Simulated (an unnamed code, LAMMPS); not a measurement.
# Molecular dynamics of amorphous polyacrylonitrile (as short chains C14N4H18) at 480 K (108 atoms), part 2 of 4

Aim: follow amorphous polyacrylonitrile (as short chains C14N4H18) at 480 K (108 atoms) for a short time with forces from DFT, then look at structure and electrons in the last frame.

unnamed code; Kohn-Sham DFT, PBE+D3(BJ), PAW (set soft_2), plane waves.

The cell: 42 C, 12 N and 54 H. The network of contacts between molecules at the start is that of the classical potential that made the cell. The density was typed from a rule of thumb and may lie off the real one at this temperature. Only the Γ point is sampled, in a cell whose shortest periodic width is 11 Å.

So far. Step 3 (Single point at the start): Neighbours are counted within 1.34 Å (H-C), 1.85 Å (C-C), 1.62 Å (C-N).

**4. Dynamics at 480 K**

Without a thermostat the total energy must stay constant, which tests forces and time step. The time step is 0.5 fs, short enough for the stretching of bonds to hydrogen.

input.yaml reads:

```yaml
crystal:
  lattice:
    - [10.69066, 0.0, 0.0]
    - [0.0, 10.69066, 0.0]
    - [0.0, 0.0, 10.69066]
  atoms:
    [... the 108 atom lines of step 3 ...]
kpoints:
  mp_grid: { grid: [1, 1, 1] }
hamiltonian:
  xc: pbe
  dispersion: d3bj
scf:
  occupations: { method: gaussian, width: 0.05 }
output:
  forces: true
md:
  timestep: 0.5
  n_steps: 400
  ensemble: nve
  temperature: 480
  initial_velocities: maxwell_boltzmann
  seed: 2648
```

Launch:

```sh
dft run input.yaml --threads 4 --pin off --max-ram 8192MiB --backend cpu --events-out ev --progress --plain --runs-dir out
```

Numbers of over 12 decimals in the logs are rounded to 6 here.

What it wrote:

```text
Warning: md: disabling space-group detection — thermal motion breaks the input geometry's symmetry, so no spatial operation reduces the k-mesh or symmetrises the density; time reversal is kept, so that k and −k are solved as one point where they differ and the mesh holds both, and exact exchange and, on two spinor components, a DFT+U term hold to it where the run has them: [...]
[...]
Crystal: 108 atoms, lattice volume = 1221.838 Å³
Basis set: ecut = 420 eV, 23847 PW (Γ), exchange–correlation on 144×144×144 points (8 copies of the dense FFT grid, shifted against one another)
Bands: 249, of which v1, the nominal top of the filled ones, is band 141 counted from 1 (140 counted from 0)
Symmetry: 1 space group operations
k-points: 1
[...]
SCF iter   1: F=—  HF=-16004.564806 eV  |F-HF|=—  |Δ(HF+E_count)|=         —  Δρ=4.48e-3  dr2=3.54e-1  ethr=1.77e-3  ⟨swp⟩=6.0  Hψ=1149  notcnv=0  defer=34
[...]
SCF iter  10: F=-16004.548045 eV  HF=-16004.548045 eV  |F-HF|=2.42e-8  |Δ(HF+E_count)|=   2.31e-9  Δρ=2.11e-6  dr2=6.72e-8  ethr=3.55e-11  ⟨swp⟩=2.0  Hψ=671  notcnv=0
SCF 1 converged in 10 iterations: F = -16004.548045 eV  dr2 = 6.72e-8
[...]
md step     0: t =     0.00 fs  T =   480.0 K  F+E_penalty+E_count = -16004.54804509 eV  E_kin = 6.638794 eV  conserved = -15997.90925155 eV  (10 SCF iters)
[... from here on, the SCF cycles and remarks between the steps are left out ...]
md step     1: t =     0.50 fs  T =   484.1 K  F+E_penalty+E_count = -16004.60503792 eV  E_kin = 6.694852 eV  conserved = -15997.91018557 eV  (9 SCF iters)
md step     2: t =     1.00 fs  T =   489.8 K  F+E_penalty+E_count = -16004.68576148 eV  E_kin = 6.774604 eV  conserved = -15997.91115725 eV  (9 SCF iters)
md step     3: t =     1.50 fs  T =   496.0 K  F+E_penalty+E_count = -16004.77286868 eV  E_kin = 6.860692 eV  conserved = -15997.91217678 eV  (9 SCF iters)
md step     4: t =     2.00 fs  T =   501.4 K  F+E_penalty+E_count = -16004.84754806 eV  E_kin = 6.934405 eV  conserved = -15997.91314296 eV  (9 SCF iters)
md step     5: t =     2.50 fs  T =   504.5 K  F+E_penalty+E_count = -16004.89161101 eV  E_kin = 6.977786 eV  conserved = -15997.91382504 eV  (5 SCF iters)
md step     6: t =     3.00 fs  T =   504.5 K  F+E_penalty+E_count = -16004.89135377 eV  E_kin = 6.977285 eV  conserved = -15997.91406835 eV  (5 SCF iters)
md step     7: t =     3.50 fs  T =   500.8 K  F+E_penalty+E_count = -16004.84050259 eV  E_kin = 6.926703 eV  conserved = -15997.91379999 eV  (4 SCF iters)
md step     8: t =     4.00 fs  T =   493.7 K  F+E_penalty+E_count = -16004.74180604 eV  E_kin = 6.828895 eV  conserved = -15997.91291086 eV  (4 SCF iters)
md step     9: t =     4.50 fs  T =   484.2 K  F+E_penalty+E_count = -16004.60873700 eV  E_kin = 6.697455 eV  conserved = -15997.91128169 eV  (4 SCF iters)
md step    10: t =     5.00 fs  T =   474.1 K  F+E_penalty+E_count = -16004.46670456 eV  E_kin = 6.557645 eV  conserved = -15997.90905972 eV  (9 SCF iters)
md step    11: t =     5.50 fs  T =   465.8 K  F+E_penalty+E_count = -16004.34988436 eV  E_kin = 6.442937 eV  conserved = -15997.90694744 eV  (5 SCF iters)
md step    12: t =     6.00 fs  T =   461.6 K  F+E_penalty+E_count = -16004.29014624 eV  E_kin = 6.384144 eV  conserved = -15997.90600181 eV  (4 SCF iters)
md step    13: t =     6.50 fs  T =   462.4 K  F+E_penalty+E_count = -16004.30157497 eV  E_kin = 6.394749 eV  conserved = -15997.90682637 eV  (4 SCF iters)
md step    14: t =     7.00 fs  T =   467.3 K  F+E_penalty+E_count = -16004.37179356 eV  E_kin = 6.462795 eV  conserved = -15997.90899869 eV  (5 SCF iters)
md step    15: t =     7.50 fs  T =   474.1 K  F+E_penalty+E_count = -16004.46807339 eV  E_kin = 6.556610 eV  conserved = -15997.91146387 eV  (5 SCF iters)
md step    16: t =     8.00 fs  T =   480.1 K  F+E_penalty+E_count = -16004.55300458 eV  E_kin = 6.639653 eV  conserved = -15997.91335132 eV  (5 SCF iters)
md step    17: t =     8.50 fs  T =   483.3 K  F+E_penalty+E_count = -16004.59813415 eV  E_kin = 6.683872 eV  conserved = -15997.91426227 eV  (5 SCF iters)
md step    18: t =     9.00 fs  T =   482.8 K  F+E_penalty+E_count = -16004.59091740 eV  E_kin = 6.676908 eV  conserved = -15997.91400988 eV  (5 SCF iters)
md step    19: t =     9.50 fs  T =   479.0 K  F+E_penalty+E_count = -16004.53774243 eV  E_kin = 6.625176 eV  conserved = -15997.91256638 eV  (5 SCF iters)
md step    20: t =    10.00 fs  T =   473.8 K  F+E_penalty+E_count = -16004.46358286 eV  E_kin = 6.553250 eV  conserved = -15997.91033250 eV  (9 SCF iters)
md step    21: t =    10.50 fs  T =   469.8 K  F+E_penalty+E_count = -16004.40513948 eV  E_kin = 6.497040 eV  conserved = -15997.90809964 eV  (5 SCF iters)
md step    22: t =    11.00 fs  T =   469.4 K  F+E_penalty+E_count = -16004.39844962 eV  E_kin = 6.491836 eV  conserved = -15997.90661399 eV  (5 SCF iters)
md step    23: t =    11.50 fs  T =   474.3 K  F+E_penalty+E_count = -16004.46693614 eV  E_kin = 6.560553 eV  conserved = -15997.90638325 eV  (5 SCF iters)
[...]
md step    40: t =    20.00 fs  T =   496.4 K  F+E_penalty+E_count = -16004.78214833 eV  E_kin = 6.865480 eV  conserved = -15997.91666794 eV  (9 SCF iters, 3 dispersion substeps)
md step    41: t =    20.50 fs  T =   482.2 K  F+E_penalty+E_count = -16004.58379533 eV  E_kin = 6.668552 eV  conserved = -15997.91524285 eV  (5 SCF iters, 3 dispersion substeps)
md step    42: t =    21.00 fs  T =   463.3 K  F+E_penalty+E_count = -16004.32067765 eV  E_kin = 6.408111 eV  conserved = -15997.91256700 eV  (5 SCF iters, 3 dispersion substeps)
md step    43: t =    21.50 fs  T =   443.1 K  F+E_penalty+E_count = -16004.03773745 eV  E_kin = 6.128642 eV  conserved = -15997.90909520 eV  (5 SCF iters, 3 dispersion substeps)
md step    44: t =    22.00 fs  T =   425.5 K  F+E_penalty+E_count = -16003.79146526 eV  E_kin = 5.885687 eV  conserved = -15997.90577797 eV  (5 SCF iters, 3 dispersion substeps)
md step    45: t =    22.50 fs  T =   414.3 K  F+E_penalty+E_count = -16003.63454167 eV  E_kin = 5.730693 eV  conserved = -15997.90384906 eV  (4 SCF iters, 3 dispersion substeps)
md step    46: t =    23.00 fs  T =   411.6 K  F+E_penalty+E_count = -16003.59662380 eV  E_kin = 5.692361 eV  conserved = -15997.90426288 eV  (5 SCF iters, 3 dispersion substeps)
md step    47: t =    23.50 fs  T =   416.7 K  F+E_penalty+E_count = -16003.67009299 eV  E_kin = 5.763107 eV  conserved = -15997.90698578 eV  (5 SCF iters, 3 dispersion substeps)
md step    48: t =    24.00 fs  T =   426.6 K  F+E_penalty+E_count = -16003.81098421 eV  E_kin = 5.900166 eV  conserved = -15997.91081857 eV  (5 SCF iters, 3 dispersion substeps)
md step    49: t =    24.50 fs  T =   436.9 K  F+E_penalty+E_count = -16003.95729191 eV  E_kin = 6.043156 eV  conserved = -15997.91413619 eV  (5 SCF iters, 3 dispersion substeps)
md step    50: t =    25.00 fs  T =   443.8 K  F+E_penalty+E_count = -16004.05402278 eV  E_kin = 6.138207 eV  conserved = -15997.91581576 eV  (9 SCF iters, 3 dispersion substeps)
md step    51: t =    25.50 fs  T =   445.1 K  F+E_penalty+E_count = -16004.07132208 eV  E_kin = 6.155772 eV  conserved = -15997.91555056 eV  (5 SCF iters, 3 dispersion substeps)
[...]
md step   281: t =   140.50 fs  T =   485.0 K  F+E_penalty+E_count = -16004.61792964 eV  E_kin = 6.707493 eV  conserved = -15997.91043630 eV  (5 SCF iters)
md step   282: t =   141.00 fs  T =   485.1 K  F+E_penalty+E_count = -16004.61987334 eV  E_kin = 6.708886 eV  conserved = -15997.91098686 eV  (5 SCF iters)
md step   283: t =   141.50 fs  T =   484.5 K  F+E_penalty+E_count = -16004.61305948 eV  E_kin = 6.701490 eV  conserved = -15997.91156925 eV  (5 SCF iters)
md step   284: t =   142.00 fs  T =   482.7 K  F+E_penalty+E_count = -16004.58792678 eV  E_kin = 6.675961 eV  conserved = -15997.91196567 eV  (5 SCF iters)
md step   285: t =   142.50 fs  T =   479.1 K  F+E_penalty+E_count = -16004.53890973 eV  E_kin = 6.626986 eV  conserved = -15997.91192388 eV  (5 SCF iters)
md step   286: t =   143.00 fs  T =   474.1 K  F+E_penalty+E_count = -16004.46844665 eV  E_kin = 6.557285 eV  conserved = -15997.91116174 eV  (4 SCF iters)
md step   287: t =   143.50 fs  T =   468.6 K  F+E_penalty+E_count = -16004.39072645 eV  E_kin = 6.481093 eV  conserved = -15997.90963328 eV  (4 SCF iters)
md step   288: t =   144.00 fs  T =   464.4 K  F+E_penalty+E_count = -16004.33139483 eV  E_kin = 6.423521 eV  conserved = -15997.90787402 eV  (5 SCF iters)
[...]
md step   393: t =   196.50 fs  T =   472.1 K  F+E_penalty+E_count = -16004.44063345 eV  E_kin = 6.529928 eV  conserved = -15997.91070513 eV  (5 SCF iters, 3 dispersion substeps)
md step   394: t =   197.00 fs  T =   465.8 K  F+E_penalty+E_count = -16004.35203211 eV  E_kin = 6.442525 eV  conserved = -15997.90950745 eV  (5 SCF iters, 3 dispersion substeps)
md step   395: t =   197.50 fs  T =   461.1 K  F+E_penalty+E_count = -16004.28593966 eV  E_kin = 6.376973 eV  conserved = -15997.90896627 eV  (4 SCF iters, 3 dispersion substeps)
md step   396: t =   198.00 fs  T =   458.5 K  F+E_penalty+E_count = -16004.25026167 eV  E_kin = 6.341222 eV  conserved = -15997.90903933 eV  (5 SCF iters, 3 dispersion substeps)
md step   397: t =   198.50 fs  T =   458.0 K  F+E_penalty+E_count = -16004.24355066 eV  E_kin = 6.334069 eV  conserved = -15997.90948199 eV  (5 SCF iters, 3 dispersion substeps)
md step   398: t =   199.00 fs  T =   459.1 K  F+E_penalty+E_count = -16004.25903605 eV  E_kin = 6.349215 eV  conserved = -15997.90982112 eV  (5 SCF iters, 3 dispersion substeps)
md step   399: t =   199.50 fs  T =   461.4 K  F+E_penalty+E_count = -16004.29161820 eV  E_kin = 6.381955 eV  conserved = -15997.90966314 eV  (5 SCF iters, 3 dispersion substeps)
md step   400: t =   200.00 fs  T =   465.2 K  F+E_penalty+E_count = -16004.34333898 eV  E_kin = 6.434246 eV  conserved = -15997.90909261 eV  (9 SCF iters, 3 dispersion substeps)
SCF converged after 9 iterations
Free energy (F): -16004.343339 eV
[...]
Internal energy: -16004.343339 eV  (E = F + TS)
E sigma→0 (E₀):  -16004.343339 eV
Fermi energy:    0.623099 eV
[...]
--- Forces (eV/Å), atoms counted from 1 ---
  atom   1  C     -0.78828090     0.91623923     0.05768786
  atom   2  C     -3.08205240    -0.12840293    -0.08872669
  atom   3  C      1.25146647    -2.09841560     0.43569140
  atom   4  C      1.80271176     0.43466160    -0.78111050
  atom   5  N     -1.80547152     0.10926404     0.02287581
  atom   6  C      0.17117500     0.47383690    -2.67231677
  atom   7  C      0.76464242     0.67249590     3.26899017
  atom   8  C     -0.42770636    -0.73743447     0.27206985
  atom   9  N     -0.16063885     0.55569513    -0.15078864
  atom  10  C     -0.64256378     1.73215111    -2.21410601
  atom  11  C     -1.01443468     0.28948128    -0.11789270
  atom  12  C      1.54155335    -0.97327846     2.38122078
  atom  13  N     -0.79057636     0.46691625    -1.86063045
  atom  14  C      1.08726542    -0.77262548    -0.09341066
[...]
atom 107  H      0.75833261    -0.05023112     0.05479652
  atom 108  H     -0.50951307    -0.76559737    -0.45257296
  max |Σ_I F_I| component: 2.29e-4 eV/Å
--- MD trajectory: 400 steps, t = 0.0 → 200.0 fs ---
  final state: T = 465.2 K   F+E_penalty+E_count = -16004.34333898 eV   E_kin = 6.434246 eV
  conserved energy: peak-to-peak 1.823e-2 eV (1.688e-4 eV/atom) over 200.0 fs
```

Run time: 22 min. Hardware: 4 threads of Arm Neoverse V2, shared host; peak memory 1.2 GiB.

The program notes that it switched symmetry off.

The trajectory, sampled:

```
time (fs)  T (K)  potential (meV/atom)  conserved (meV/atom)
      0.0    480                   0.0                  0.00
     13.5    526                  -6.0                 -0.06
     26.5    433                   6.0                 -0.01
     40.0    443                   4.8                  0.03
     53.5    518                  -4.9                 -0.05
     66.5    453                   3.5                  0.03
     80.0    454                   3.4                  0.00
     93.5    457                   2.9                 -0.02
    106.5    479                   0.1                  0.02
    120.0    526                  -5.9                 -0.06
    133.5    475                   0.6                  0.02
    146.5    483                  -0.5                 -0.06
    160.0    487                  -0.9                  0.02
    173.5    463                   2.1                 -0.01
    186.5    461                   2.4                  0.01
    200.0    465                   1.9                  0.00
```

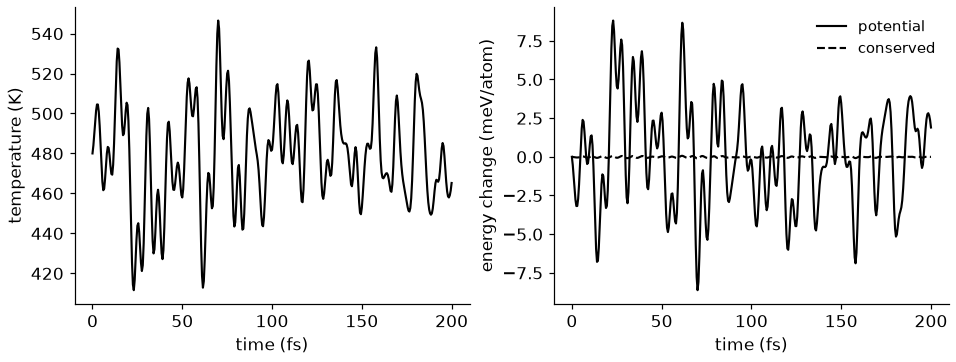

Temperature and energies against time.

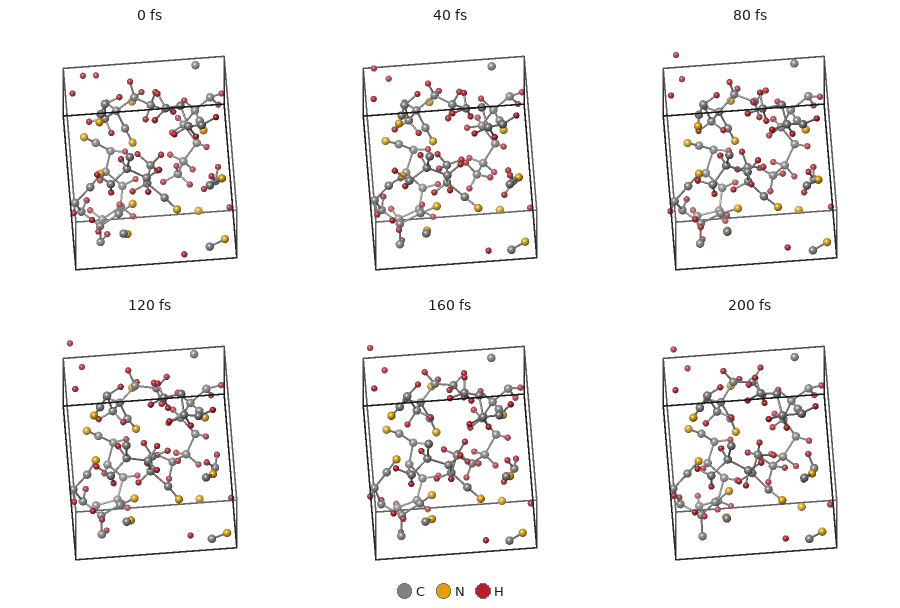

6 frames of the run. Bonds to atoms that aren't drawn are left out.

Mean square displacement from the first frame to the last: C 0.26 Å², N 0.37 Å², H 0.79 Å².

The mean square displacement by time lag:

```
time lag (fs)   C (Å²)  H (Å²)   N (Å²)
          0.5   2.6e-5  3.0e-4   1.9e-5
          4.5  0.00194  0.0199  0.00147
         12.5   0.0107  0.0735  0.00874
         17.0   0.0163  0.0924   0.0151
         25.0   0.0248   0.103   0.0293
         29.5   0.0295   0.130   0.0383
         33.5   0.0344   0.159   0.0473
         41.5   0.0455   0.216   0.0671
         46.0   0.0517   0.238   0.0791
         54.0   0.0626   0.292    0.102
         58.5   0.0686   0.329    0.115
         66.5   0.0803   0.374    0.140
         70.5   0.0865   0.393    0.153
         75.0   0.0935   0.411    0.167
         83.0    0.105   0.453    0.194
         87.5    0.111   0.468    0.209
         95.5    0.120   0.485    0.236
        100.0    0.125   0.488    0.250
```

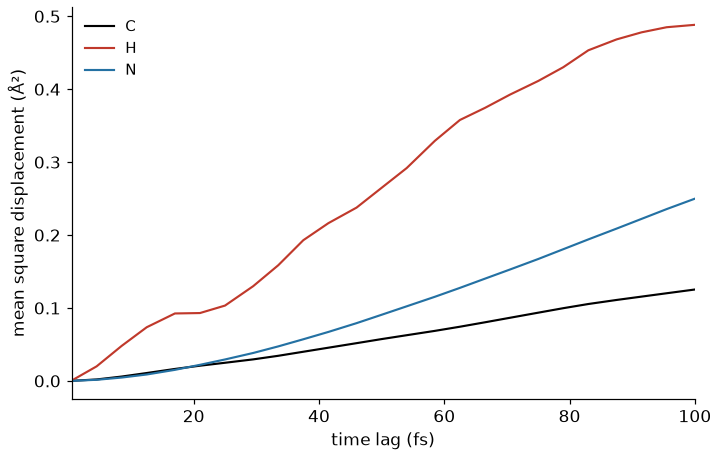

Mean square displacement, plotted against time lag.

The drift taken off is the plain mean over atoms, not the centre of mass, so with hydrogen in the cell the heavy atoms' values at short lags are too large.

Over the second half of 200 fs the temperature averages 483 K with swings of 20 K r.m.s. The conserved energy stays within 0.17 meV/atom, peak to peak. From first frame to last H has the largest mean square displacement, 0.79 Å² at the end; the farthest move is 2.03 Å. The run spans 0.20 ps, too short for its means to be equilibrium values.

**5. Distances and neighbours late in the run**

The g(r) is a mean over the second half; what follows it is taken at the last frame.

Bonds before and after, by the cutoffs listed below:

```
pair  bonds before  bonds after  mean before (Å)  mean after (Å)  spread before (Å)  spread after (Å)
 H-C            54           54            1.100           1.106              0.038             0.040
 C-C            39           39            1.512           1.525              0.044             0.065
 C-N            12           12            1.154           1.169              0.020             0.020
```

Density 0.988 g/cm³, 11.31 Å³ an atom.

Mean of 14 frames. Pair distribution functions g(r), in bins of 0.2 Å:

```
r (Å)  total   H-H   H-C   H-N   C-C   C-N   N-N
 1.00   1.83  0.00  4.69  0.00  0.00  0.00  0.00
 1.20   2.62  0.00  4.83  0.00  0.00  8.54  0.00
 1.40   0.47  0.00  0.00  0.00  3.11  0.00  0.00
 1.60   1.06  0.54  0.00  0.00  6.15  0.00  0.00
 1.80   0.65  2.57  0.02  0.00  0.00  0.00  0.00
 2.00   0.55  0.37  1.17  0.00  0.00  0.00  0.00
 2.20   1.49  0.70  3.30  0.22  0.05  0.00  0.00
 2.40   0.95  1.74  0.61  0.57  1.44  0.00  0.00
 2.60   1.39  1.55  1.05  0.94  2.35  1.52  0.00
 2.80   0.92  1.10  1.27  0.87  0.30  0.16  0.00
 3.00   0.96  1.35  0.96  1.69  0.32  0.12  0.00
 3.20   0.92  0.90  0.75  2.00  0.66  0.78  0.80
 3.40   0.98  0.68  0.92  1.67  0.53  1.96  1.45
 3.60   0.90  0.82  0.81  1.08  0.51  2.01  0.97
 3.80   0.80  0.88  0.62  1.08  0.57  1.41  0.90
 4.00   0.86  0.86  0.76  0.87  0.76  1.39  1.28
 4.20   0.89  0.75  0.99  0.89  0.77  1.02  1.60
 4.40   0.99  0.79  0.99  1.05  1.08  1.27  1.26
 4.60   0.93  0.84  0.87  1.14  1.02  1.08  0.73
 4.80   0.95  1.02  0.93  1.01  0.87  0.98  0.84
 5.00   1.01  1.03  0.99  1.10  0.92  1.16  0.71
 5.20   1.03  1.06  0.99  1.20  1.01  0.89  1.10
```

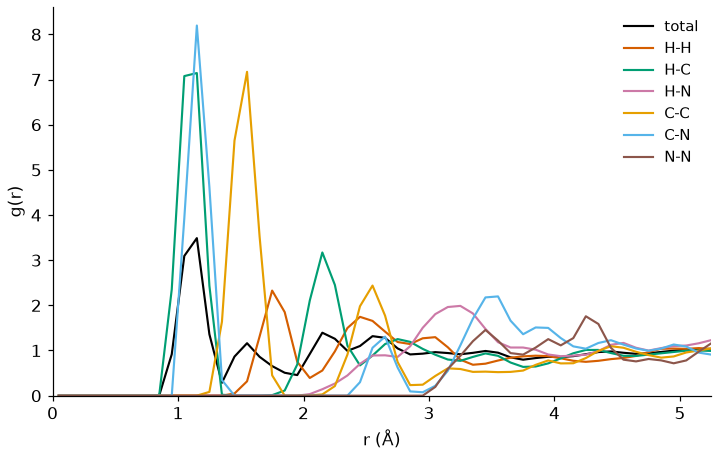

Pair distribution functions, lightly smoothed.

Bonds by pair of elements; cutoffs follow the first minimum of g(r), held within bounds set by covalent radii, and pairs that aren't listed don't count as bonded:

```
pair A-B  cutoff (Å)  bonds  mean length (Å)  spread (Å)  shortest (Å)  B about A  A about B
     H-C        1.34     54             1.11        0.04          1.03          1       1.29
     C-C        1.85     39             1.52       0.065          1.40       1.86       1.86
     C-N        1.62     12             1.17        0.02          1.14      0.286          1
```

How many atoms have how many bonded neighbours:

```
element  mean   1   2   4
      C  3.43   0  12  30
      H     1  54   0   0
      N     1  12   0   0
```

Bond angles, per cent of each kind in bins of 5°:

```
angle (°)  C-C-H  C-C-C  H-C-H  C-C-N
    90–95    0.0    0.0    3.3    0.0
   95–100    5.9    0.0    0.0    0.0
  100–105   21.6   10.4   16.7    0.0
  105–110   33.3   25.0   36.7    0.0
  110–115   26.5   39.6   26.7    0.0
  115–120   11.8   20.8   13.3    0.0
  120–125    1.0    2.1    3.3    0.0
  125–130    0.0    2.1    0.0    0.0
  130–135    0.0    0.0    0.0    0.0
  135–140    0.0    0.0    0.0    0.0
  140–145    0.0    0.0    0.0    0.0
  145–150    0.0    0.0    0.0    0.0
  150–155    0.0    0.0    0.0    0.0
  155–160    0.0    0.0    0.0    0.0
  160–165    0.0    0.0    0.0   16.7
  165–170    0.0    0.0    0.0   58.3
  170–175    0.0    0.0    0.0    0.0
  175–180    0.0    0.0    0.0   25.0
```

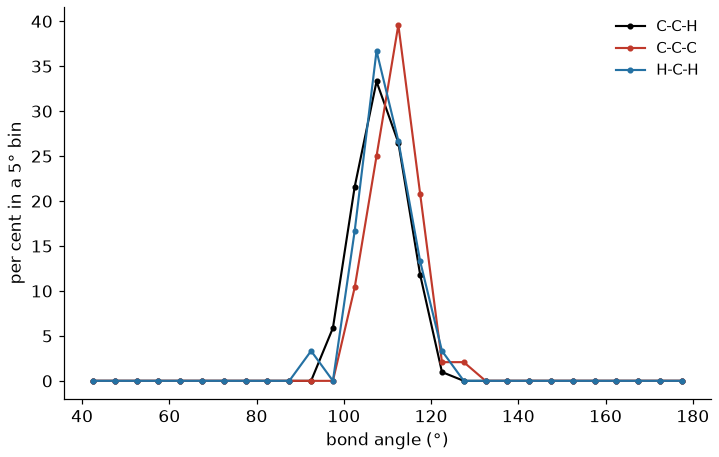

Distributions of the most common bond angles.

Bond angles (no mean is given where the spread exceeds 20°):

```
angle  count  mean (°)  spread (°)
C-C-H    102       108         5.7
C-C-C     48       112         5.4
H-C-H     30       109         5.8
C-C-N     12       169         4.9
```

Bond length by coordination (bonds to H left out):

```
element  coordination  atoms  mean bond length (Å)
      C             2     12                  1.31
      C             4     30                  1.54
```

Counting bonds as in the table, 71 % of C atoms have 4, all H atoms have 1 and all N atoms have 1 bonded neighbour. The C-C-H angle averages 108° with a spread of 6°.

(Continued in part 3 of 4.)

[Logs are printed without paths, hosts, clocks, repeated set-up lines and the standing remarks that a program may print on its own settings, such as how far it seeks lower states.]

[Hosts, paths, dates, database ids (printed as entryN), source tags and the programs' standing remarks are cut or masked in the printed files.]
